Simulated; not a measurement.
# What BaTiO3 (model cell, started as cubic perovskite with Ti in the octahedra) distorts into, part 3 of 3

Aim: this structure of BaTiO3 (model cell, started as cubic perovskite with Ti in the octahedra) is to be tested for unstable modes, and one is followed downhill.

DFT PBEsol, scalar-relativistic, plane waves, PAW; PAW set soft_1.

So far. Step 5 (Energy along the mode, all amplitudes (two of the runs …): The lowest of the steps tried is at 0.04 Å, 0.64 meV/atom below the parent; the bottom of the well need not coincide with a step. Step 7 (The new phase in its own primitive cell): The largest force component left is 0.47 meV/Å and the pressure is -0.003 GPa, within the tolerances set. The cell now holds 12.61 Å³/atom. The relaxed cell has a, b, c = 7.929, 3.958, 4.019 Å (conventional setting).

## (8) Modes of the new phase, k-mesh 4×6×6

A relaxed structure may still be a saddle point, so its zone-centre modes are computed. The response to a homogeneous field gives the Born charges and the dielectric tensor.

input.yaml reads:

```yaml
crystal:
  lattice:
    - [7.9291961122, 0.0, 0.0]
    - [0.0, 3.9580524807, 0.0]
    - [0.0, 0.0, 4.0194569655]
  atoms:
    - { symbol: Ba, position: [0.0, 0.0, 0.0] }
    - { symbol: Ba, position: [0.5, 0.0, 0.0] }
    - { symbol: Ti, position: [0.25, 0.5, 0.5213031285] }
    - { symbol: Ti, position: [0.75, 0.5, 0.4786968715] }
    - { symbol: O, position: [0.0, 0.5, 0.5] }
    - { symbol: O, position: [0.5, 0.5, 0.5] }
    - { symbol: O, position: [0.25, 0.5, 0.9842014039] }
    - { symbol: O, position: [0.75, 0.5, 0.0157985961] }
    - { symbol: O, position: [0.25, 0.0, 0.49114342] }
    - { symbol: O, position: [0.75, 0.0, 0.50885658] }
kpoints:
  mp_grid: { grid: [4, 6, 6] }
hamiltonian:
  xc: pbesol
  pseudopotentials: { kind: paw, paw: { folder: soft_1 }, xc_functional: pbe }
scf:
  occupations: { method: fixed }
output:
  eigenvalues: true
phonons:
  method: dfpt
  dielectric: true
  rigid_motions: translations
```

On the command line:

```bash
> dft run input.yaml --threads 4 --pin off --max-ram 16384MiB --backend cpu --events-out ev --progress --plain --runs-dir out
```

Numbers of over 12 decimals in the logs are rounded to 6 here.

The program printed:

```text
[...]
Crystal: 10 atoms, lattice volume = 126.147 Å³
Basis set: ecut = 420 eV, 2451 PW (Γ), exchange–correlation on 108×54×54 points (8 copies of the dense FFT grid, shifted against one another)
Bands: 50, of which v1, the nominal top of the filled ones, is band 40 counted from 1 (39 counted from 0)
Symmetry: 8 space group operations
k-points: 76 of 144 (irreducible under 1 space group operation, time reversal used)
[...]
SCF iter   1: F=—  HF=-20056.133078 eV  |F-HF|=—  |Δ(HF+E_count)|=         —  Δρ=5.61e-2  dr2=4.04e0  ethr=3.10e-3  ⟨swp⟩=4.9  Hψ=12440  notcnv=0  defer=467
[...]
SCF iter  13: F=-20055.260784 eV  HF=-20055.260784 eV  |F-HF|=7.28e-12  |Δ(HF+E_count)|=  1.82e-11  Δρ=1.10e-7  dr2=1.25e-11  ethr=1.00e-12  ⟨swp⟩=12.4  Hψ=21429  notcnv=0
SCF 1 converged in 13 iterations: F = -20055.260784 eV  dr2 = 1.25e-11
[...]
DFPT response loops at Γ: preconditioner auto → Resta (q_TF=auto, 2.529 Å⁻¹)  ε∞=5.7 (no band partly filled); β = 1.00, the filter's whole step (`scf.mixing.beta` (0.50) is not read by the response loops at its default; to damp them type it under 1.00, their step now; it binds the ground state too); Broyden in place of MSR1
── the response to a field inside a basis, on 4×6×6 k-points: an SCF that follows is theirs, and a resumed run solves both again ──
Bands: 41, of which v1, the nominal top of the filled ones, is band 40 counted from 1 (39 counted from 0)
k-points: 18 of 144
[...]
Eigensolver: Dense (18 Hₖ)
SCF iter   1: F=—  HF=-20055.101734 eV  |F-HF|=—  |Δ(HF+E_count)|=         —  Δρ=5.53e-4  dr2=1.03e-4  ethr=1.00e-1
[...]
SCF iter   6: F=-20055.101816 eV  HF=-20055.101816 eV  |F-HF|=3.53e-8  |Δ(HF+E_count)|=   2.33e-8  Δρ=6.99e-6  dr2=5.41e-8  ethr=1.83e-10
SCF 1 converged in 6 iterations: F = -20055.101816 eV  dr2 = 5.41e-8
[...]
SCF converged after 13 iterations
Free energy (F): -20055.260784 eV
[...]
Internal energy: -20055.260784 eV  (E = F + TS)
E sigma→0 (E₀):  -20055.260784 eV
Fermi energy:    10.437356 eV
[...]
--- Band table (eV; the first three rows and the last of 76) ---
  k-point 0: bands = [... 36 lower, 9.5403, 10.1230, 10.1277, 10.2546, 12.2670, 12.3552, 12.5393, 12.7027, ... 6 higher]
  k-point 1: bands = [... 36 lower, 9.4889, 9.5672, 10.0186, 10.1101, 12.3016, 12.8336, 12.9738, 13.0870, ... 6 higher]
  k-point 2: bands = [... 36 lower, 9.3348, 9.8278, 9.8359, 10.0814, 12.3720, 13.6607, 13.7433, 13.7914, ... 6 higher]
  k-point 75: bands = [... 36 lower, 9.9047, 9.9047, 10.2570, 10.2570, 14.4123, 14.4123, 14.4293, 14.4293, ... 6 higher]
--- Phonons (Γ-DFPT): 15 representative perturbations + reference, on 76 of 144 k-points (Σ response iterations 50) ---
  k mesh reduced under 1 symmetry operation, with k and −k counted as one. Each operation leaves every solved perturbation unchanged. A smaller set is not considered because the run solves the response to a homogeneous field
  ASR residual: 1.240e-4 → 0.000e0 eV/Å²; symmetrization residual: 1.644e-5 eV/Å²
  ASR residual per site (eV/Å²): 6.44e-5 6.44e-5 9.66e-5 9.66e-5 1.24e-4 1.24e-4 1.00e-4 1.00e-4 8.27e-5 8.27e-5
  Γ frequencies (cm⁻¹): -149.42 -136.78 -75.46 0.00 0.00 0.00 105.13 106.55 144.99 164.16 170.00 170.64 180.92 206.65 260.46 275.62 276.15 278.35 281.18 282.33 322.06 326.62 330.20 433.77 467.50 469.21 473.55 488.42 518.48 664.73
  ε∞ (high-frequency dielectric tensor):
        6.501797     0.000000     0.000000
        0.000000     6.527067     0.000000
        0.000000     0.000000     5.977555
  softest optical mode at Γ: -149.42 cm⁻¹; the repairs (sum rule, projections) moved no ω² at Γ by more than (3.25 cm⁻¹)²
  Born effective charges Z* (e; rows j = field, columns β = displacement):
    site 0:
         2.76650    0.00000   -0.01122
         0.00000    2.76837    0.00000
        -0.24384    0.00000    2.82705
    site 1:
         2.76650    0.00000    0.01122
         0.00000    2.76837    0.00000
         0.24384    0.00000    2.82705
    site 2:
         7.13027   -0.00000   -0.00000
         0.00000    7.12455    0.00000
         0.00000    0.00000    6.16968
    site 3:
         7.13027   -0.00000   -0.00000
         0.00000    7.12455    0.00000
         0.00000    0.00000    6.16968
    site 4:
        -5.66909    0.00000   -0.17971
        -0.00000   -2.14810    0.00000
        -0.29351    0.00000   -2.02582
    site 5:
        -5.66909    0.00000    0.17971
        -0.00000   -2.14810    0.00000
         0.29351    0.00000   -2.02582
    site 6:
        -2.08493    0.00000   -0.00000
         0.00000   -2.06993    0.00000
         0.00000    0.00000   -4.97392
    site 7:
        -2.08493    0.00000   -0.00000
         0.00000   -2.06993    0.00000
         0.00000    0.00000   -4.97392
    site 8:
        -2.14276    0.00000   -0.00000
        -0.00000   -5.67489    0.00000
         0.00000    0.00000   -1.99699
    site 9:
        -2.14276    0.00000   -0.00000
        -0.00000   -5.67489    0.00000
         0.00000    0.00000   -1.99699
  Z* charge neutrality: 2.262e-2 e pre-enforcement
  solved inside a basis spanned on kpoints, on 4×6×6 k-points, its susceptibility summed on 4×10×8: ε∞ is read to err by 3.5e-2, Z* by 6.1e-2 e (field_mesh: kpoints solves on kpoints); Z* is corrected for what the basis lacks
  optical modes at Γ without the LO–TO term, one row a degenerate level:
      ω (cm⁻¹)  modes    IR ((D/Å)²/amu)
       -149.42      1           158.1160
       -136.78      1           159.0737
        -75.46      1             0.0000
        105.13      1             1.1302
        106.55      1             0.0000
        144.99      1             4.7594
        164.16      1            14.8394
[...]
optical modes at Γ + LO–TO along q̂ = [1.0000, 0.0000, 0.0000]:
      ω (cm⁻¹)  modes    IR ((D/Å)²/amu)
[...]
optical modes at Γ + LO–TO along q̂ = [0.0000, 1.0000, 0.0000]:
      ω (cm⁻¹)  modes    IR ((D/Å)²/amu)
[...]
optical modes at Γ + LO–TO along q̂ = [0.0000, 0.0000, 1.0000]:
      ω (cm⁻¹)  modes    IR ((D/Å)²/amu)
[...]
282.33      1             0.3263
        322.06      1             0.0000
        326.62      1             0.0161
        330.20      1             0.0000
        433.77      1             0.0000
        446.48      1             6.6987
        467.50      1             7.1736
        469.21      1             6.9670
        473.55      1             0.0000
        518.48      1             0.0000
        662.84      1             6.3196
        695.44      1           121.0837
```

The job ended after 6.1 min (4 threads of Arm Neoverse V1, shared host; peak memory 2.4 GiB; 24 min of CPU time).

This step gave:

```yaml
sum_rule_residual_before_enforcement: 1.24e-4 eV/Å²
miss_of_the_charge_sum_rule: 0.02262 e
estimated_error_of_the_dielectric_tensor: 0.03461
estimated_error_of_the_born_charges: 0.06093 e
point_group: mmm
highest_optical_mode_at_the_zone_centre_no_lo_to_term: 664.7 cm⁻¹
lowest_optical_zone_centre_mode: -149.4 cm⁻¹
mean_high_frequency_dielectric_constant: 6.335
largest_born_charge_third_of_the_trace: 6.808 e
top_of_the_zone_centre_spectrum_with_the_field: 695.4 cm⁻¹
```

Without the LO-TO term. Patterns of degenerate modes are one choice out of their space. The modes at Γ (shares of kinetic energy by element, %) (negative means imaginary):

| mode | frequency (cm⁻¹) | symmetry | Ba % | Ti % | O % |
| --- | --- | --- | --- | --- | --- |
| 1 | -149.4 | B3u | 1 | 45 | 54 |
| 2 | -136.8 | B2u | 0 | 45 | 55 |
| 3 | -75.5 | B3g | 0 | 83 | 17 |
| 4 | 0.0 | acoustic | 59 | 21 | 21 |
| 5 | 0.0 | acoustic | 59 | 21 | 21 |
| 6 | 0.0 | acoustic | 59 | 21 | 21 |
| 7 | 105.1 | B3u | 99 | 0 | 1 |
| 8 | 106.5 | Au | 100 | 0 | 0 |
| 9 | 145.0 | B1u | 96 | 1 | 3 |
| 10 | 164.2 | B1u | 40 | 19 | 40 |
| 11 | 170.0 | B2u | 41 | 32 | 27 |
| 12 | 170.6 | B3u | 41 | 32 | 27 |
| 13 | 180.9 | Ag | 0 | 69 | 31 |
| 14 | 206.7 | B3g | 0 | 14 | 86 |
| 15 | 260.5 | B1u | 3 | 57 | 40 |
| 16 | 275.6 | B2g | 0 | 50 | 50 |
| 17 | 276.1 | B3u | 0 | 0 | 100 |
| 18 | 278.4 | Ag | 0 | 31 | 69 |
| 19 | 281.2 | B1u | 0 | 2 | 97 |
| 20 | 282.3 | B2u | 0 | 0 | 100 |
| 21 | 322.1 | B2g | 0 | 0 | 100 |
| 22 | 326.6 | B3u | 0 | 0 | 100 |
| 23 | 330.2 | Au | 0 | 0 | 100 |
| 24 | 433.8 | B3g | 0 | 3 | 97 |
| 25 | 467.5 | B2u | 0 | 2 | 98 |
| 26 | 469.2 | B3u | 0 | 2 | 98 |
| 27 | 473.6 | Ag | 0 | 0 | 100 |
| 28 | 488.4 | B1u | 0 | 0 | 100 |
| 29 | 518.5 | B2g | 0 | 50 | 50 |
| 30 | 664.7 | B1u | 1 | 0 | 99 |

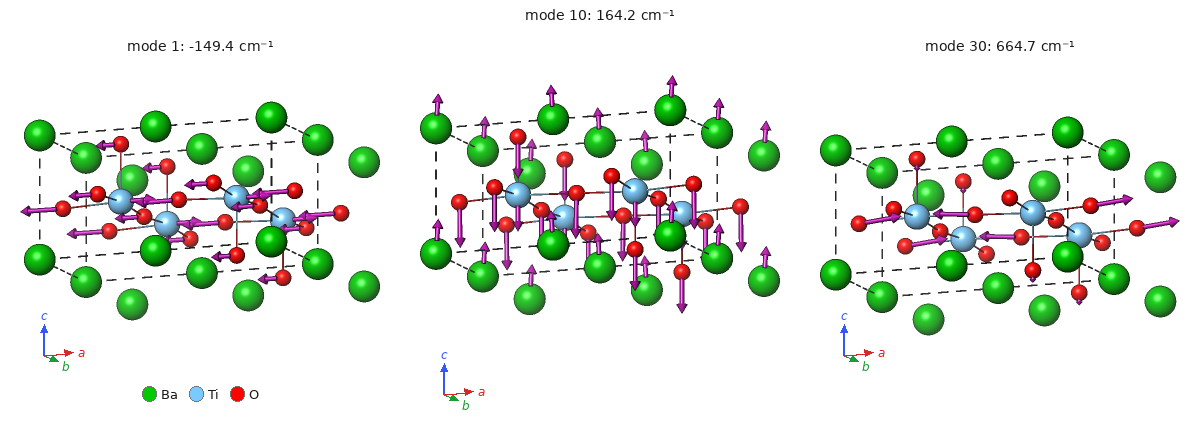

Displacement patterns of modes 1, 10 and 30 at Γ; arrows are exaggerated. 1×2×1 cells are drawn. Some periodic images of atoms are drawn too.

Optical modes at the zone centre, without and with the macroscopic field of the longitudinal modes; each column is sorted by frequency, so a row need not hold one and the same mode. Modes with and without the field, by row:

| rank among optical modes | no field (cm⁻¹) | q along (1, 0, 0) (cm⁻¹) | q along (0, 1, 0) (cm⁻¹) | q along (0, 0, 1) (cm⁻¹) |
| --- | --- | --- | --- | --- |
| 1 | -149.4 | -136.8 | -149.4 | -149.4 |
| 2 | -136.8 | -75.5 | -75.5 | -136.8 |
| 3 | -75.5 | 103.8 | 105.1 | -75.5 |
| 4 | 105.1 | 106.5 | 106.5 | 105.1 |
| 5 | 106.5 | 145 | 145 | 106.5 |
| 6 | 145 | 164.2 | 164.2 | 148 |
| 7 | 164.2 | 166.7 | 166.6 | 170 |
| 8 | 170 | 170 | 170.6 | 170.6 |
| 9 | 170.6 | 180.9 | 180.9 | 180.1 |
| 10 | 180.9 | 206.7 | 206.7 | 180.9 |
| 11 | 206.7 | 260.5 | 260.5 | 206.7 |
| 12 | 260.5 | 275.6 | 275.6 | 275.6 |
| 13 | 275.6 | 275.8 | 276.1 | 276.1 |
| 14 | 276.1 | 278.4 | 278.4 | 278.4 |
| 15 | 278.4 | 281.2 | 281.2 | 280.3 |
| 16 | 281.2 | 282.3 | 281.9 | 282.3 |
| 17 | 282.3 | 322.1 | 322.1 | 322.1 |
| 18 | 322.1 | 326.6 | 326.6 | 326.6 |
| 19 | 326.6 | 330.2 | 330.2 | 330.2 |
| 20 | 330.2 | 433.8 | 433.8 | 433.8 |
| 21 | 433.8 | 447.8 | 446.1 | 446.5 |
| 22 | 467.5 | 467.5 | 469.2 | 467.5 |
| 23 | 469.2 | 473.6 | 473.6 | 469.2 |
| 24 | 473.6 | 488.4 | 488.4 | 473.6 |
| 25 | 488.4 | 518.5 | 518.5 | 518.5 |
| 26 | 518.5 | 664.5 | 664.7 | 662.8 |
| 27 | 664.7 | 664.7 | 665.4 | 695.4 |

Born charge (rows field, columns displacement) (e), principal values of the symmetric part by kind of site:

| atom | atoms with these values | low | middle | high | mean |
| --- | --- | --- | --- | --- | --- |
| Ba1 | 2 | 2.67 | 2.77 | 2.93 | 2.79 |
| Ti3 | 2 | 6.17 | 7.12 | 7.13 | 6.81 |
| O5 | 4 | -5.68 | -2.15 | -2.01 | -3.28 |
| O7 | 2 | -4.97 | -2.08 | -2.07 | -3.04 |

In full for Ti3:

```
7.13 0.00 0.00
0.00 7.12 0.00
0.00 0.00 6.17
```

High-frequency dielectric tensor:

```
6.50 0.00 0.00
0.00 6.53 0.00
0.00 0.00 5.98
```

Transverse modes; imaginary modes are left out. Infrared lines, with heights relative to the strongest:

| position (cm⁻¹) | lines merged | relative intensity |
| --- | --- | --- |
| 105 | 1 | 1.2 |
| 106 | 1 | 0.0 |
| 145 | 1 | 5.2 |
| 164 | 1 | 16 |
| 170 | 1 | 3.8 |
| 171 | 1 | 4.0 |
| 181 | 1 | 0.0 |
| 207 | 1 | 0.0 |
| 260 | 1 | 100 |
| 276 | 2 | 0.2 |
| 278 | 1 | 0.0 |
| 281 | 1 | 4.5 |
| 282 | 1 | 0.4 |
| 322 | 1 | 0.0 |
| 327 | 1 | 0.0 |
| 330 | 1 | 0.0 |
| 434 | 1 | 0.0 |
| 468 | 1 | 7.8 |
| 469 | 1 | 7.6 |
| 474 | 1 | 0.0 |
| 488 | 1 | 21 |
| 518 | 1 | 0.0 |
| 665 | 1 | 0.1 |

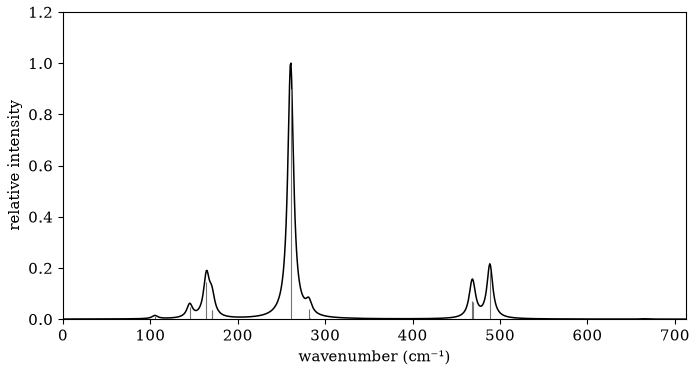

The infrared spectrum, broadened with Lorentzians of width 8 cm⁻¹; bars mark the lines.

Before it was imposed, the acoustic sum rule was missed by 1.2e-4 eV/Å² and the charge sum rule by 0.023 e. Small misses are needed for a sound result but don't prove that mesh and cutoff are converged. The lowest optical mode is imaginary, 149.4i cm⁻¹, so the energy falls along it.

## (9) What came out

| Item | Value |
| --- | --- |
| unstable mode of the parent | q = (0, 0, -0.5), 150i cm⁻¹ |
| depth at the lowest point sampled | 0.64 meV/atom |
| largest atomic shift at that point | 0.04 Å |
| space group reached (within 0.01 Å) | Pmma |
| energy gained over the parent (first relaxation, on the mesh of the frozen mode) | 1.65 meV/atom |
| volume per atom, phase reached | 12.6 Å³ |
| gap on the k-mesh, phase reached | 1.83 eV |
| lowest optical zone-centre mode, phase reached | -149 cm⁻¹ |
| highest optical mode at the zone centre (no LO-TO term), phase reached | 665 cm⁻¹ |

What this shows: Along this mode the structure falls into Pmma, 1.65 meV/atom below the parent. At the parent's cell the well is 0.64 meV/atom deep on the steps tried, with its lowest point at a shift of 0.04 Å. Relaxing atoms and cell changes the gain by +1.01 meV/atom against the lowest step (energies at zero smearing). Most of the total comes from this relaxation. The new phase still has an imaginary mode at the zone centre of its cell, so it is a saddle point on the way to a lower structure. How so shallow a well moves with the k mesh was not tested. Of the 6 patterns followed to their end from this parent, this one ends 2.65 meV/atom above the lowest, R3m. Another end point lies within 1 meV/atom; how such a difference moves with mesh and cutoff was not tested. Each path keeps the symmetry of its pattern, so a lower phase may lie along a pattern not tried. Spin-orbit coupling is left out, which can matter for the heavy elements here. The PAW files were made for PBE and serve the other functionals too. The starting cell was built on a prototype and not taken from a measurement, so the phase need not exist.

[Logs are printed without paths, hosts, clocks, repeated set-up lines and the standing remarks that a program may print on its own settings, such as how far it seeks lower states.]

[Hosts, paths, dates, database ids (printed as entryN), source tags and the programs' standing remarks are cut or masked in the printed files.]
